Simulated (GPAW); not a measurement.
# TiRh (P4/mmm): the Rh L₃ absorption edge

What does one-electron theory with a core hole give for the Rh L₃ edge of TiRh (P4/mmm)?

Program: GPAW 26.7.0. Level of theory: X-ray absorption from dipole matrix elements to empty bands, plane-wave PAW LDA. Results are calculated unless marked as measured.

### 1. Set-up

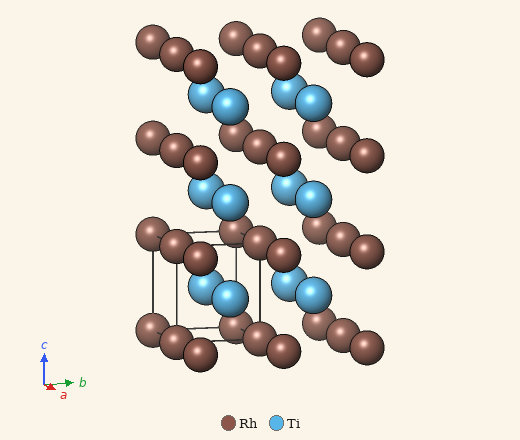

The cell as given, slightly off an axis (rhodium brown, titanium blue). 2×2×3 cells are drawn. Some periodic images of atoms are drawn too.

As a file:

```cif
data_structure
_symmetry_space_group_name_H-M 'P 1'
_symmetry_Int_Tables_number 1
_cell_length_a 2.9880
_cell_length_b 2.9880
_cell_length_c 3.3500
_cell_angle_alpha 90.000
_cell_angle_beta 90.000
_cell_angle_gamma 90.000
_cell_volume 29.91
loop_
_atom_site_label
_atom_site_type_symbol
_atom_site_fract_x
_atom_site_fract_y
_atom_site_fract_z
_atom_site_occupancy
Rh1 Rh 0.00000 0.00000 0.00000 1
Ti2 Ti 0.50000 0.50000 0.50000 1
```

### 2. The field without a hole

The ground state comes first: it tells whether the system has a gap, which decides how the excited electron is treated.

File scf.py:

```python
import numpy as np
from ase import Atoms
from ase.parallel import parprint, paropen
from gpaw import GPAW, PW, FermiDirac, Mixer, MixerDif, setup_paths
from gpaw.test import gen
setup_paths.insert(0, '.')
gen('Rh', name='nch2p', xcname='LDA', corehole=(2, 1, 0), write_xml=True)
from gpaw.mpi import world
world.barrier()

atoms = Atoms('RhTi',
    cell=[[2.988, 0, 0],
     [0, 2.988, 0],
     [0, 0, 3.35]],
    scaled_positions=[[0, 0, 0],
     [0.5, 0.5, 0.5]],
    pbc=True)
atoms.calc = calc = GPAW(legacy_gpaw=True, mode=PW(430), xc='LDA', setups={0: 'nch2p'},
    kpts={'size': (8, 8, 7), 'gamma': True}, occupations=FermiDirac(0.05),
    charge=0, mixer=Mixer(0.1, 5, 50), maxiter=150,
    convergence={'density': 0.0001}, txt='scf.txt')
energy = atoms.get_potential_energy() + calc.get_reference_energy()
ef = calc.get_fermi_level()
out = dict(energy=energy, fermi=ef, forces=atoms.get_forces().tolist())
parprint(f'all-electron energy {energy:.4f} eV, Fermi level {ef:.4f} eV')
ev = np.array([[calc.get_eigenvalues(k, s) for k in range(len(calc.get_ibz_k_points()))] for s in range(calc.get_number_of_spins())])
out['homo'], out['lumo'], out['counts'] = ev[ev < ef].max(), ev[ev > ef].min(), sorted(set((ev < ef).sum((0, 2)).tolist()))
out['filled'] = (ev[:, 0] < ef).sum(1).tolist()
import json
with paropen('out.json', 'w') as f:
    json.dump(out, f)
```

Command:

```sh
> OMP_NUM_THREADS=1 mpirun -n 4 gpaw python scf.py
```

Numbers of over 12 decimals in the logs are rounded to 6 here.

What it wrote:

```text
Input parameters:
  convergence: {density: 0.0001}
  kpts: {gamma: True,
         size: (8, 8, 7)}
  maxiter: 150
  mixer: {backend: pulay,
          beta: 0.1,
          method: separate,
          nmaxold: 5,
          weight: 50}
  mode: {ecut: 430.0,
         name: pw}
  occupations: {fixmagmom: False,
                name: fermi-dirac,
                width: 0.05}
  setups: {0: nch2p}

Initialize ...

[... PAW data sets ...]

Reference energy: -153183.079293  # eV

Spin-paired calculation

[... convergence settings ...]
Symmetries present (total): 16
  [... symmetry matrices ...]

448 k-points: 8 x 8 x 7 Monkhorst-Pack grid + [1/16,1/16,0.000000]
60 k-points in the irreducible part of the Brillouin zone
       k-points in crystal coordinates                weights
   0:     0.00000000    0.00000000    0.00000000          1/448
   1:     0.00000000    0.00000000    0.14285714          2/448
   2:     0.00000000    0.00000000    0.28571429          2/448
   3:     0.00000000    0.00000000    0.42857143          2/448
   4:     0.12500000    0.00000000    0.00000000          4/448
   5:     0.12500000    0.00000000    0.14285714          8/448
   6:     0.12500000    0.00000000    0.28571429          8/448
   7:     0.12500000    0.00000000    0.42857143          8/448
   8:     0.12500000    0.12500000    0.00000000          4/448
   9:     0.12500000    0.12500000    0.14285714          8/448
          ...
  59:     0.50000000    0.50000000    0.42857143          2/448

Wave functions: Plane wave expansion
  Cutoff energy: 430.000 eV
  Number of coefficients (min, max): 591, 618
  Pulay-stress correction: 0.000000 eV/Ang^3 (de/decut=0.000000)
  Using FFTW library
  Wavefunction extrapolation:
    Improved wavefunction reuse through dual PAW basis

Occupation numbers: Fermi-Dirac:
  width: 0.0500  # eV

Eigensolver
   Davidson(niter=2)

Densities:
  Coarse grid: 15*15*18 grid
  Fine grid: 30*30*36 grid
  Total Charge: 0.000000

Density mixing:
  Method: separate
  Backend: pulay
  Linear mixing parameter: 0.1
  old densities: 5
  Width of damping distribution: 1.1
  Damping of long wavelength oscillations: 50

[... Hamiltonian set-up ...]
Number of atoms: 2
Number of atomic orbitals: 25
Number of bands in calculation: 21
Number of valence electrons: 27
Bands to converge: occupied

... initialized

Initializing position-dependent things.

Density initialized from atomic densities
Creating initial wave functions:
  21 bands from LCAO basis set

Positions:
   0 Rh     0.000000    0.000000    0.000000    ( 0.0000,  0.0000,  0.0000)
   1 Ti     1.494000    1.494000    1.675000    ( 0.0000,  0.0000,  0.0000)

Unit cell:
           periodic     x           y           z      points  spacing
  1. axis:    yes    2.988000    0.000000    0.000000    15     0.1992
  2. axis:    yes    0.000000    2.988000    0.000000    15     0.1992
  3. axis:    yes    0.000000    0.000000    3.350000    18     0.1861

  Lengths:   2.988000   2.988000   3.350000
  Angles:   90.000000  90.000000  90.000000

Effective grid spacing dv^(1/3) = 0.1947

iter:   1   -18.979800
iter:   2   -18.248461   -1.51  -1.29
iter:   3   -17.731035   -1.50  -1.40
iter:   4   -17.636834   -2.02  -1.69
iter:   5   -17.644980   -2.32  -1.99
iter:   6   -17.620803   -2.60  -2.17
iter:   7   -17.620178   -4.06  -3.03
iter:   8   -17.620523c  -4.61  -3.15
iter:   9   -17.620023c  -4.36  -2.98
iter:  10   -17.620034c  -5.30  -3.65
iter:  11   -17.620042c  -6.08  -4.06c
iter:  12   -17.620027c  -5.61  -4.01c
iter:  13   -17.620026c  -6.43  -3.96
iter:  14   -17.620027c  -8.01c -4.96c

Converged after 14 iterations.

Dipole moment: (0.000000, -0.000000, -0.000000) |e|*Ang

Energy contributions relative to reference atoms: (reference = -153183.079293)

Kinetic:         -0.666473
Potential:       -2.908807
External:        +0.000000
XC:             -13.983198
Entropy (-ST):   -0.021487
Local:           -0.050807
SIC:             +0.000000
--------------------------
Free energy:    -17.630771
Extrapolated:   -17.620027

Showing only first 2 kpts
 Kpt  Band  Eigenvalues  Occupancy
  0    11      8.05089    2.00000
  0    12      8.73387    2.00000
  0    13     10.77480    0.00488
  0    14     11.67350    0.00000

  1    11      8.07522    2.00000
  1    12      8.80270    2.00000
  1    13     10.51433    0.61795
  1    14     11.61666    0.00000

Fermi level: 10.47408

No gap
No difference between direct/indirect transitions

Forces in eV/Ang:
  0 Rh   -0.00000    0.00000    0.00000
  1 Ti   -0.00000   -0.00000    0.00000
Scalar-relativistic atomic LDA calculation for Rh (Rhodium, Z=45)
Core hole in 2p state (2p occupation: 6.0)
750 radial gridpoints.
|------------------------------------------------|
|------------------------------------------------|
[... the atom generator's iteration count ...]

Energy contributions:
-------------------------
Kinetic:    +4943.601068
XC:          -133.806820
Potential:  -9587.541699
-------------------------
Total:      -4777.747452

state      eigenvalue         ekin         rmax
-----------------------------------------------
1s^2.0 :  -844.799541  1071.642816        0.021
2s^2.0 :  -122.540305   219.243051        0.120
2p^6.0 :  -109.972650   210.247043        0.096
3s^2.0 :   -21.878604    59.694416        0.352
3p^6.0 :   -17.734596    55.436348        0.345
3d^10.0:   -11.061686    49.656667        0.291
4s^2.0 :    -3.031369    14.629350        0.880
4p^6.0 :    -1.857314    12.004495        0.942
4d^8.0 :    -0.225910     6.142971        1.148
5s^1.0 :    -0.168376     1.344051        2.632
5p^0.0 :    -0.035593     0.523604        3.767
-----------------------------------------------
(units: Bohr and Hartree)

Generating PAW setup
Kinetic energy of the core from tauc = 4931.106195907298
Cutoffs:
rc(s)=2.400
rc(p)=2.610
rc(d)=2.350
rc(vbar)=2.390
rc(comp)=2.290
rc(nct)=2.610

Kinetic energy of the core states: 4821.086280
Charge: 0.0
Core electrons: 30.0
Valence electrons: 15.0
Pseudo-core charge: 0.089799
Shape function alpha=1.907
Pseudo-electron charge 5.883407
state    eigenvalue         norm
--------------------------------
5s(1) :    -0.168376     1.017377
*s    :     0.831624
4p(6) :    -1.857314     0.120652
5p(0) :    -0.035593     0.998302
4d(8) :    -0.225910     0.506540
*d    :     0.774090
--------------------------------

Diagonalizing with gridspacing h=0.050

state   all-electron     PAW
-------------------------------
5s:      -0.168376    -0.168508
4p:      -1.857314    -1.857524
4d:      -0.225910    -0.226752
*f:                    0.069742
-------------------------------
all-electron energy -153200.6993 eV, Fermi level 10.4741 eV
```

It took 8.7 s on 4 MPI ranks of Arm Neoverse V2, shared host; peak memory 0.16 GiB.

The mesh shows no gap, so the system is treated as a metal and the core electron is put at the Fermi level (neutral cell).

### 3. Spectrum without a core hole, Rh atom 1

This cheap baseline ignores the attraction of the hole: it shows the absorber's empty states as they are in the ground state. The data set with a hole of occupation 0 only carries the core orbital.

The absorber has 8 Ti at 2.70 Å, 4 Rh at 2.99 Å and 2 Rh at 3.35 Å (14-fold, site symmetry 4/mmm).

File xas.py:

```python
import numpy as np
from ase import Atoms
from ase.parallel import parprint, paropen
from gpaw import GPAW, PW, FermiDirac, Mixer, MixerDif, setup_paths
from gpaw.test import gen
setup_paths.insert(0, '.')
gen('Rh', name='nch2p', xcname='LDA', corehole=(2, 1, 0), write_xml=True)
from gpaw.mpi import world
world.barrier()

atoms = Atoms('RhTi',
    cell=[[2.988, 0, 0],
     [0, 2.988, 0],
     [0, 0, 3.35]],
    scaled_positions=[[0, 0, 0],
     [0.5, 0.5, 0.5]],
    pbc=True)
atoms.calc = calc = GPAW(legacy_gpaw=True, mode=PW(430), xc='LDA', setups={0: 'nch2p'},
    kpts={'size': (11, 11, 10), 'gamma': True}, occupations=FermiDirac(0.1),
    charge=0, mixer=Mixer(0.1, 5, 50), maxiter=150,
    convergence={'density': 0.0001}, txt='scf.txt')
energy = atoms.get_potential_energy() + calc.get_reference_energy()
ef = calc.get_fermi_level()
out = dict(energy=energy, fermi=ef, forces=atoms.get_forces().tolist())
parprint(f'all-electron energy {energy:.4f} eV, Fermi level {ef:.4f} eV')
ev = np.array([[calc.get_eigenvalues(k, s) for k in range(len(calc.get_ibz_k_points()))] for s in range(calc.get_number_of_spins())])
out['homo'], out['lumo'], out['counts'] = ev[ev < ef].max(), ev[ev > ef].min(), sorted(set((ev < ef).sum((0, 2)).tolist()))
out['filled'] = (ev[:, 0] < ef).sum(1).tolist()

from ase.units import Ha
from gpaw.xas import dipole_matrix_elements
nb = int(calc.get_number_of_electrons() / 2) + 31
top = nb
nscf = calc.fixed_density(kpts={'size': (9, 9, 8), 'gamma': True},
    convergence={'eigenstates': 1.0}, txt='nscf.txt')
nscf.diagonalize_full_hamiltonian(nbands=nb)
cell = atoms.cell.array
ops = [cell.T @ U.T @ np.linalg.inv(cell.T) for U in nscf.wfs.kd.symmetry.op_scc]
E = np.arange(-25, 34, 0.1)
fwhm = np.interp(E, [4, 25], [2.13, 3.5])
Y, X, zero, highest = 0, 0, 1e9, 1e9
for spin in range(nscf.get_number_of_spins()):
    wfs = nscf.wfs
    A = dipole_matrix_elements(wfs.setups[0])
    eps = np.zeros((wfs.kd.nibzkpts, nb))
    d = np.zeros((3, A.shape[1], wfs.kd.nibzkpts, nb), complex)
    for kpt in wfs.kpt_u:
        if kpt.s == spin and 0 in kpt.P_ani:
            eps[kpt.k] = kpt.eps_n * Ha
            d[:, :, kpt.k] = (kpt.weight * wfs.nspins / 2) ** 0.5 * np.inner(A, kpt.P_ani[0])
    world.sum(eps)
    world.sum(d)
    T = np.einsum('amkn,bmkn->abkn', d, d.conj()).real
    T = sum(np.einsum('ai,ijkn,bj->abkn', R, T, R) for R in ops) / len(ops)
    empty = eps > ef
    zero, highest = min(zero, eps[empty].min()), min(highest, eps[:, top - 1].min())
    lines = [(eps, T, empty)] if spin == 0 else lines + [(eps, T, empty)]
for eps, T, empty in lines:
    f = np.einsum('aakn->akn', T).reshape(3, -1)
    x = eps.ravel() - zero
    w = np.interp(x, E, fwhm) / 2.35482
    g = np.exp(-0.5 * ((E[:, None] - x) / w) ** 2) / (w * (2 * np.pi) ** 0.5)
    Y = Y + (f * empty.ravel()) @ g.T
    X = X + (f * ~empty.ravel()) @ g.T
out.update(E=E.round(2).tolist(), xas=Y.tolist(), xes=X.tolist(), zero=zero, valid=highest - zero, nk=len(eps), nb=nb)
for i in range(0, len(E), 10):
    parprint(f'{E[i]:7.2f}', *(f'{v:10.3e}' for v in Y[:, i]))
import json
with paropen('out.json', 'w') as f:
    json.dump(out, f)
```

Command:

```sh
> OMP_NUM_THREADS=1 mpirun -n 4 gpaw python xas.py
```

What it wrote:

```text
Input parameters:
  convergence: {density: 0.0001}
  kpts: {gamma: True,
         size: (11, 11, 10)}
  maxiter: 150
  mixer: {backend: pulay,
          beta: 0.1,
          method: separate,
          nmaxold: 5,
          weight: 50}
  mode: {ecut: 430.0,
         name: pw}
  occupations: {fixmagmom: False,
                name: fermi-dirac,
                width: 0.1}
  setups: {0: nch2p}

Initialize ...

[...]
*d    :     0.774090
--------------------------------

Diagonalizing with gridspacing h=0.050

state   all-electron     PAW
-------------------------------
5s:      -0.168376    -0.168508
4p:      -1.857314    -1.857524
4d:      -0.225910    -0.226752
*f:                    0.069742
-------------------------------
all-electron energy -153200.7040 eV, Fermi level 10.4501 eV
[...]
32.00  5.720e-06  5.720e-06  5.928e-06
  33.00  5.334e-06  5.334e-06  5.149e-06
[key lines of the parts left out:]
Converged after 16 iterations.
Dipole moment: (-0.000000, -0.000000, -0.000000) |e|*Ang
Free energy:    -17.663748
Fermi level: 10.45008
```

Run time: 22 s. Hardware: 4 MPI ranks; peak memory 0.23 GiB.

The Rh L₃ spectrum, Rh atom 1, no core hole (energy from the lowest empty level; intensity scaled to a mean of 1 over the first 20 eV; polarised curves are means over the symmetry-equivalent atoms):

```
E (eV)  isotropic  ε ⊥ c  ε ∥ c
  -2.0       0.06   0.06   0.05
  -0.5       1.30   1.34   1.22
   1.0       3.11   3.14   3.05
   2.5       1.91   1.90   1.92
   4.0       0.77   0.77   0.77
   5.5       0.49   0.50   0.47
   7.0       0.37   0.37   0.37
   8.5       0.61   0.59   0.65
  10.0       0.88   0.85   0.93
  11.5       0.87   0.88   0.85
  13.0       0.83   0.85   0.79
  14.5       0.83   0.83   0.85
  16.0       0.83   0.79   0.91
  17.5       0.80   0.80   0.80
  19.0       0.71   0.75   0.62
  20.5       0.64   0.65   0.61
  22.0       0.65   0.65   0.65
  23.5       0.68   0.69   0.64
  25.0       0.68   0.69   0.65
  26.5       0.68   0.67   0.71
  28.0       0.69   0.66   0.76
  29.5       0.70   0.65   0.79
  31.0       0.72   0.69   0.78
```

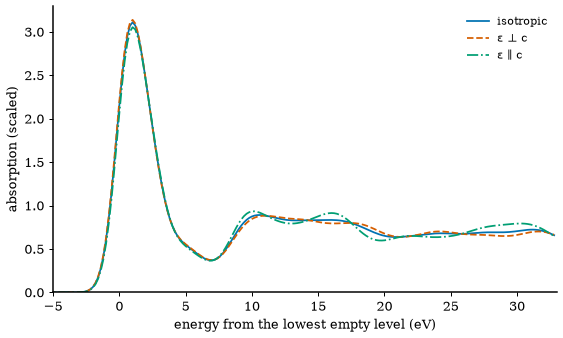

The Rh L₃ edge, Rh atom 1, no core hole: main maxima at 1.0 and 10.6 eV.

Main maxima below 30 eV (height): 1.0 eV (3.11) and 10.6 eV (0.89). At an L edge the dipole rule selects empty d (and weakly s) states on the absorber, and the strong line at the onset measures the empty part of its d band.

The same matrix elements for filled bands give the Rh L₃ emission of Rh atom 1 (ground-state approximation; energy from the lowest empty level, largest value 1):

```
E (eV)  emission
 -24.0      0.00
 -22.5      0.00
 -21.0      0.00
 -19.5      0.00
 -18.0      0.00
 -16.5      0.00
 -15.0      0.00
 -13.5      0.00
 -12.0      0.00
 -10.5      0.00
  -9.0      0.00
  -7.5      0.00
  -6.0      0.10
  -4.5      0.63
  -3.0      1.00
  -1.5      0.54
   0.0      0.14
   1.5      0.01
   3.0      0.00
```

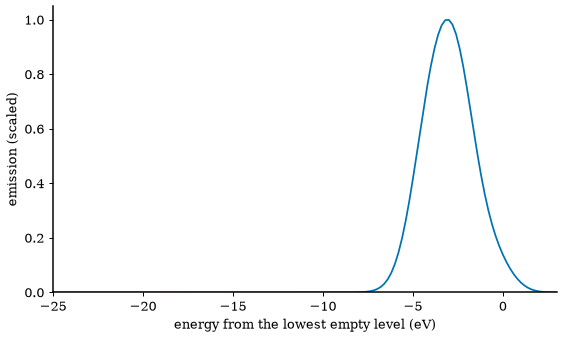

X-ray emission from the filled bands.

Emission maxima: -3.0 eV (1.00).

### 4. Supercell without a hole, the energy reference

The photon energy needs a difference of total energies, so the cell and mesh of the coming hole run are first run without a hole.

scf.py: that of step 2 with these lines changed.

```diff
@@ -10,11 +10,25 @@
 
-atoms = Atoms('RhTi',
-    cell=[[2.988, 0, 0],
-     [0, 2.988, 0],
-     [0, 0, 3.35]],
+atoms = Atoms('Rh8Ti8',
+    cell=[[0, 0, 6.7],
+     [5.976, 0, 3.35],
+     [0, 5.976, 3.35]],
     scaled_positions=[[0, 0, 0],
-     [0.5, 0.5, 0.5]],
+     [0.5, 0, 0],
+     [0.25, 0, 0.5],
+     [0.25, 0.5, 0],
+     [0.75, 0, 0.5],
+     [0.75, 0.5, 0],
+     [0, 0.5, 0.5],
+     [0.5, 0.5, 0.5],
+     [0, 0.25, 0.25],
+     [0.5, 0.25, 0.25],
+     [0.25, 0.25, 0.75],
+     [0.25, 0.75, 0.25],
+     [0.75, 0.25, 0.75],
+     [0.75, 0.75, 0.25],
+     [0, 0.75, 0.75],
+     [0.5, 0.75, 0.75]],
     pbc=True)
 atoms.calc = calc = GPAW(legacy_gpaw=True, mode=PW(430), xc='LDA', setups={0: 'nch2p'},
-    kpts={'size': (8, 8, 7), 'gamma': True}, occupations=FermiDirac(0.05),
+    kpts={'size': (5, 5, 5), 'gamma': True}, occupations=FermiDirac(0.1),
     charge=0, mixer=Mixer(0.1, 5, 50), maxiter=150,
```

Command:

```sh
> OMP_NUM_THREADS=1 mpirun -n 4 gpaw python scf.py
```

What it wrote:

```text
Input parameters:
  convergence: {density: 0.0001}
  kpts: {gamma: True,
         size: (5, 5, 5)}
  maxiter: 150
  mixer: {backend: pulay,
          beta: 0.1,
          method: separate,
          nmaxold: 5,
          weight: 50}
  mode: {ecut: 430.0,
         name: pw}
  occupations: {fixmagmom: False,
                name: fermi-dirac,
                width: 0.1}
  setups: {0: nch2p}

Initialize ...

[...]
*s    :     0.831624
4p(6) :    -1.857314     0.120652
5p(0) :    -0.035593     0.998302
4d(8) :    -0.225910     0.506540
*d    :     0.774090
--------------------------------

Diagonalizing with gridspacing h=0.050

state   all-electron     PAW
-------------------------------
5s:      -0.168376    -0.168508
4p:      -1.857314    -1.857524
4d:      -0.225910    -0.226752
*f:                    0.069742
-------------------------------
all-electron energy -1225605.6057 eV, Fermi level 10.4496 eV
[key lines of the parts left out:]
Converged after 20 iterations.
Dipole moment: (-0.000000, -0.000000, -0.000000) |e|*Ang
Free energy:   -141.292599
Fermi level: 10.44963
```

Elapsed: 2.9 min, on 4 MPI ranks; peak memory 0.45 GiB.

Reference energy: -1225605.606 eV with the cores included.

(Part 1 of 3 ends here.)

[Banner, clock and machine lines of the logs are left out without a mark of their own.]

[Logs are printed without paths, hosts, clocks, repeated set-up lines and the standing remarks that a program may print on its own settings, such as how far it seeks lower states.]

[Hosts, paths, dates, database ids (printed as entryN), source tags and the programs' standing remarks are cut or masked in the printed files.]

[Lists of maxima count a maximum above −3 eV only where it reaches 4 % of the highest in the window and stands out from its surroundings by 2 % of it (1.5 % where it reaches 55 %); shoulders and weaker maxima are passed over, and of the rest the first, up to two pre-edge ones and the few strongest are named.]
